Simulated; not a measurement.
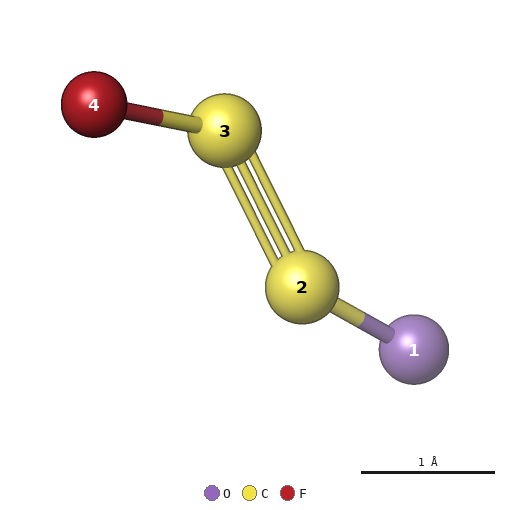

(Drawn from a calculation with the program.)

Orthographic view. Depth is shown by fading: the farther an atom, the more it takes the colour of the background. State: neutral, doublet. Geometry: moved along internal coordinates away from the minimum.

Write a Z-matrix (Å, degrees) in the order of the atom numbers, with these reference atoms: 2 to 1; 3 to 2, 1; 4 to 3, 2, 1.

```
O  
C    1   1.160
C    2   1.340   1   141.2
F    3   1.302   2   125.7   1   180.0
```

Timing: the run behind this (4 atoms in its input) took 3 s of wall time on 2 threads (processor not recorded). The program was a development build.
